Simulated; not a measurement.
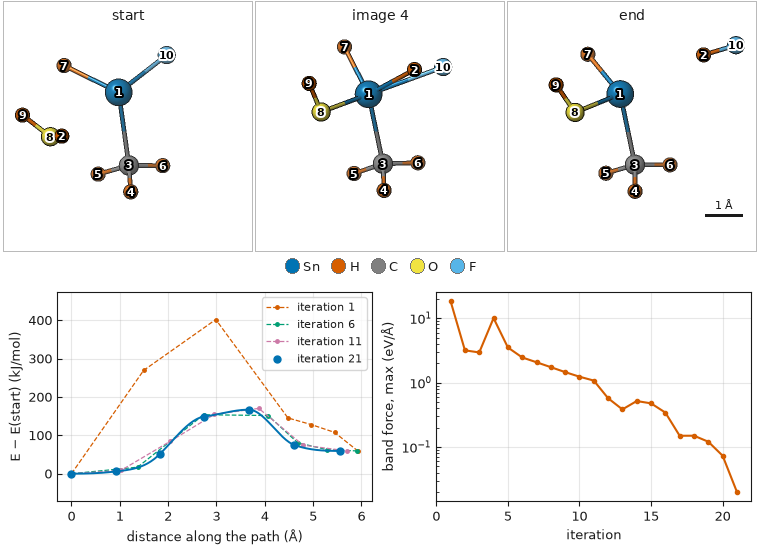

NEB run on CH6FOSn (multiplicity 2), made up at the start of CH₄FSn and H₂O. Images are numbered from 0 (start) to 6 (end). The plot follows the band through its iterations. Style: ball-and-stick. Shown from a free direction.

All numbers below come from UKS PBE-D4/def2-mTZVP. Settings: 5 movable images; climbing image; force threshold 0.03 eV/Å; iteration limit 60; starting path through a guess of the saddle point.

Q: Judge this run.

A: The result is final at these settings. The band converged in 21 iterations. The largest component of the band force went from 18 to 0.02 eV/Å. The climbing image converged on the top of the path. Its vibrational analysis gives one imaginary mode (402i cm⁻¹), as a transition state must have. The first iteration put the highest image at 401.9 kJ/mol. The highest point, image 4, lies 166.9 kJ/mol above the start and 107.5 kJ/mol above the end; the end is at +59.4 kJ/mol relative to the start.

Limits of the set-up: the start holds two separate molecules, 2.8 Å apart at their closest, whose relative position is a soft coordinate.

Wall times: PBE-D4/def2-mTZVP vibrational analysis, 57 s; PBE-D4/def2-mTZVP path search (10 atoms), 3.2 min. They ran on 4 threads of Arm Neoverse V2. The times give a sense of scale, and aren't a controlled comparison. The hosts were shared, and the program was a development build.
